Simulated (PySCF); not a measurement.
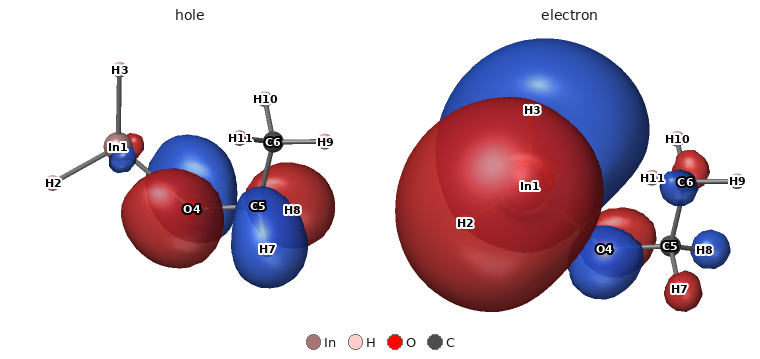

Figure 1: InH2(OEt) (C2H7InO). Leading natural transition orbital pair of S₂ (TDA singlet states); the surfaces enclose about 85 % of each orbital's density.

Computed with PySCF, B3LYP/def2-SVPD, geometry: GFN2-xTB. Core potentials replace the inner electrons of In; spin–orbit coupling isn't included. No frequency check shows the geometry to be a minimum. GFN2-xTB bond lengths at metals and heavier atoms can be off by up to 0.1 Å and shapes distorted, which carries into these values.

Geometry (Å), atoms numbered from 1:

```
In1     -0.8617    0.0696   -0.0002
H2      -2.1340   -1.0428    0.0253
H3      -0.9863    1.7768   -0.0252
O4       0.7846   -0.9781    0.0005
C5       2.1335   -0.5990   -0.0049
C6       2.3249    0.9143    0.0052
H7       2.6208   -1.0360    0.8788
H8       2.6107   -1.0231   -0.8999
H9       3.3833    1.1672    0.0032
H10      1.8461    1.3467   -0.8792
H11      1.8535    1.3332    0.9000
```

Characterise the state.

Answer. 4.97 eV (250 nm), f = 0.053, charge transfer, whose energy this functional puts too low; the leading pair carries 87 %; hole on O4 (58 %), C5 (13 %) and In1 (10 %), electron on In1 (75 %), O4 (7 %) and H3 (7 %); their centroids lie 2.2 Å apart. In canonical orbitals it is mainly HOMO → LUMO (86 %). The HOMO–LUMO gap is 5.56 eV.

The PySCF run behind this (11 atoms in its input) took 5.7 min of wall time on one thread of Arm Neoverse V1. The host was shared, so the time is rough.
